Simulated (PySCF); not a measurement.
## Electronic structure of C3H10BN2Si (SMILES [H]/N=[C]\[SiH2]NB(C)C) (doublet) in real space

```xyz
17

C    -1.9986    1.3569    0.8525
B    -1.0985    0.2714    0.1227
C    -1.7500   -0.7921   -0.8577
N     0.2861    0.2476    0.3436
Si    1.5030   -0.8259   -0.2859
C     3.0207   -0.2001    0.5958
N     4.1845    0.1297    0.5527
H    -2.5726    0.8874    1.6512
H    -1.4270    2.1671    1.3023
H    -2.7266    1.8002    0.1757
H    -2.8309   -0.8574   -0.7591
H    -1.5407   -0.5263   -1.8932
H    -1.3407   -1.7890   -0.7066
H     0.6396    0.9399    0.9905
H     1.4554   -0.7833   -1.7573
H     1.3634   -2.2042    0.1970
H     4.8260    0.1902   -0.2352
```

Geometry: GFN2-xTB.

These are results of UKS B3LYP, pcH-1 on B C H N Si, non-relativistic, mean-field spin-orbit, GIAO in PySCF, not measurements.

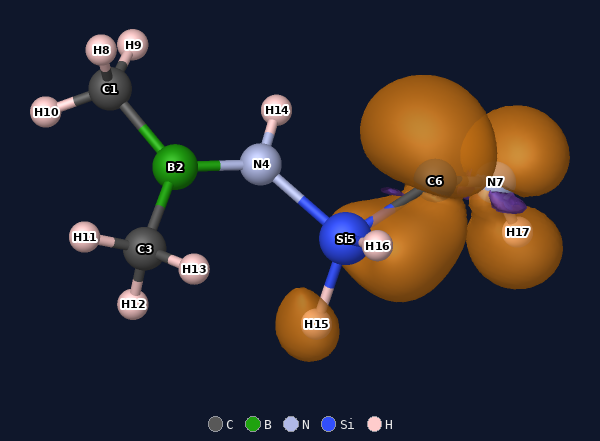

Figure 1. Isosurfaces of the spin density (α minus β) at +0.015 (orange) and −0.015 e/Å³ (purple), seen at a tilt.

Q: Which atoms carry the spin?

A: The unpaired spin (1 electron) lies mostly on C6 (about 0.5), N7 (about 0.2), Si5 (about 0.1) and H17 (about 0.1), in electrons by Hirshfeld's partition.

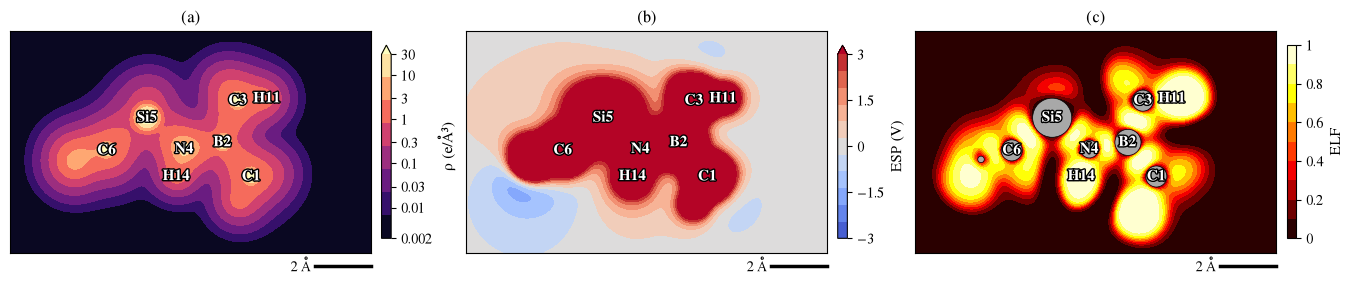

Figure 2. (a) electron density; (b) molecular electrostatic potential; (c) electron localisation function on the plane of atoms C1, B2 and C3. Grey discs cover the atomic cores in the ELF map.

Q: What does the map show?

A: Atoms in the plane: C, B, N, Si and H. B–N (1.40 Å): ρ is about 1.9 e/Å³ halfway; the ELF peaks at about 0.95 between the atoms, as expected for a short, strongly polar bond. C–B (1.59 Å): the density is about 1.4 e/Å³ at the midpoint; the ELF peaks at about 1 between the atoms, as expected for a covalent bond. Si–N (1.74 Å): ρ at the midpoint is about 1.1 e/Å³; the ELF peaks at about 0.90 between the atoms (a shared but strongly polarised pair). C–Si (1.86 Å): ρ at the midpoint is about 0.9 e/Å³; the ELF peaks at about 0.95 between the atoms; localised, covalent bonding. N–H (1.01 Å): ρ at the midpoint is about 2.8 e/Å³; the ELF climbs to about 1 towards the hydrogen, as it does in any bond to H (an ordinary covalent bond to hydrogen). The ELF also peaks beside N7, away from the bonds: non-bonding electrons, paired or unpaired. In this plane, outside the dense part of the molecule, the potential is most negative (−1.5 V) near N7, which lies off the plane.

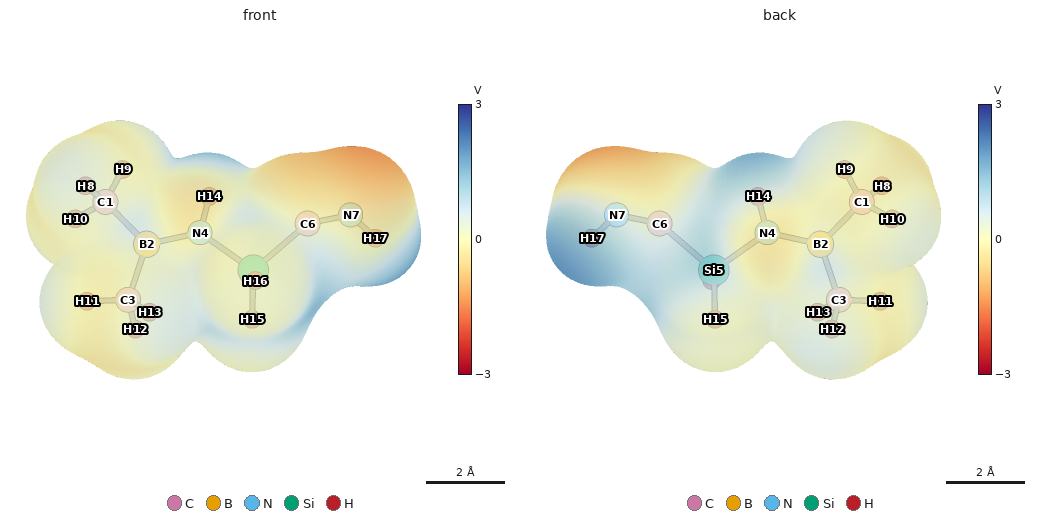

Figure 3. The electrostatic potential painted on the density surface at 0.002 e/bohr³, seen from the front and from behind; the colour scale runs from red (negative) to blue (positive).

Q: Where is the surface potential most negative and most positive?

A: The most negative region (about −1.3 V) lies over N7, the most positive (about +2.0 V) over H17. N7 is a likely acceptor of a hydrogen bond.

The PySCF run behind this (17 atoms in its input) took 1.7 min of wall time on one thread of Arm Neoverse V2, with a peak memory of 1 GiB. The host was shared with other jobs.
